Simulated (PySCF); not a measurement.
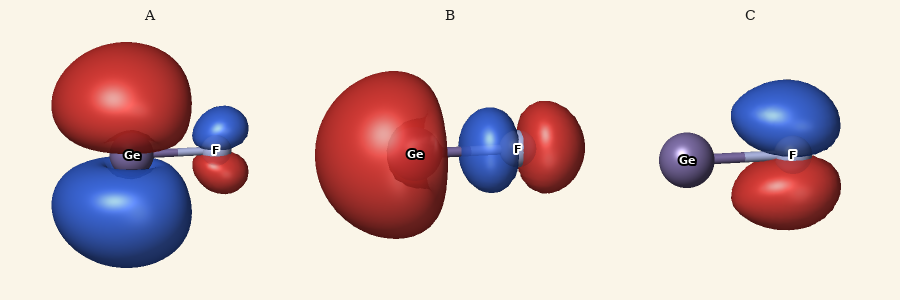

Figure 1: GeF (charge +1). Three frontier orbitals, each drawn at the value that holds 80 % of its norm (red and blue are the two phases), in no order; of a degenerate pair one member is drawn.

Method: PySCF, PBE0/cc-pVTZ(-PP), non-relativistic Hamiltonian with scalar-relativistic core potentials where named, at a bond length of 1.678 Å.

**Label each orbital by symmetry, say whether it is occupied, and order them by energy.**

Orbital C: π, occupied, −19.27 eV; mainly on F (90 %).
Orbital B: σ, occupied, −17.89 eV; shared between the atoms (Ge 65 %, F 35 %).
Orbital A: π, empty, −9.82 eV; mainly on Ge (95 %).
